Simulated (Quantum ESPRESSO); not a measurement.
# Band structure of Zr₂CO₂

A single layer of Zr₂CO₂ with a hexagonal cell, 4.6 Å from its lowest to its highest nuclei; a = 3.307 Å in the plane. The bands below were taken from a PBE calculation by Quantum ESPRESSO (a plane-wave cutoff of 1007 eV). Dots are the computed points. Zero is the top of the valence band.

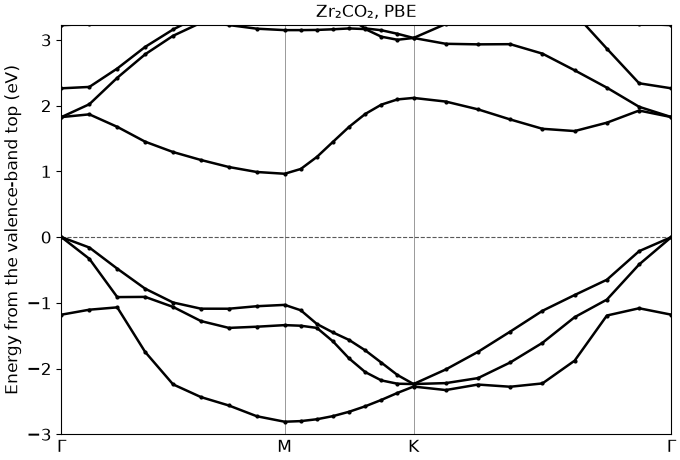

## Read from the plot

1. Where on the path is the highest filled state?
2. Where does the lowest empty state lie?
3. Is the gap on this path direct, and how large is it?

## Answers

1. At Γ.
2. At M.
3. Indirect, 0.96 eV; the smallest vertical gap is 1.83 eV.

PBE as a rule gives too small a gap, so the measured one is probably larger.

Wall times in the study that this comes from, which may hold more runs than are used here (Quantum ESPRESSO's pw.x, PBE, Zr2CO2, 5 atoms, cutoff 74 Ry), all on 4 MPI ranks of Arm Neoverse V1, shared host:

| run | k-mesh | wall time |
| --- | --- | --- |
| SCF | 12×12×1 | 42 s |
| bands at fixed density | – | 12 s |

Each time is that of one step. Some steps read the files of earlier runs, which need not all be listed here.

[This study's Quantum ESPRESSO runs used version 7.5.]
